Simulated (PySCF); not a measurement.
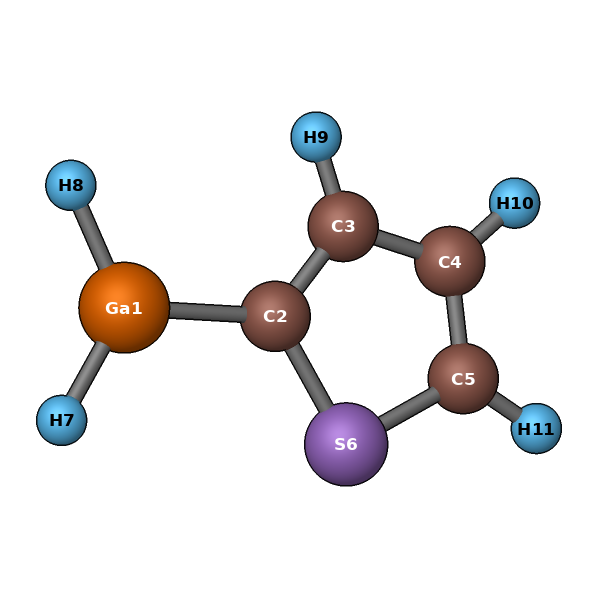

The geometry was computed by an optimisation with PBE0-D3(BJ)/def2-SVP. No frequency run is at hand to confirm it as a minimum. Method: GIAO BP86/pcSseg-1 NMR shielding, non-relativistic, gas phase (PySCF 2.14.0). Principal shieldings σ11 ≤ σ22 ≤ σ33, span Ω = σ33 − σ11, skew κ = 3(σiso − σ22)/Ω.

Give the shielding tensors of the S atoms.

| atom | σ11 | σ22 | σ33 | σiso | Ω | κ |
| --- | --- | --- | --- | --- | --- | --- |
| S6 | 82.8 | 185.1 | 355.3 | 207.7 | 272.4 | 0.25 |

Shieldings and span in ppm.

Cost: the BP86/pcSseg-1 NMR shielding run behind this (11 atoms in its input) took 25 s (wall time) on one thread (processor not recorded).
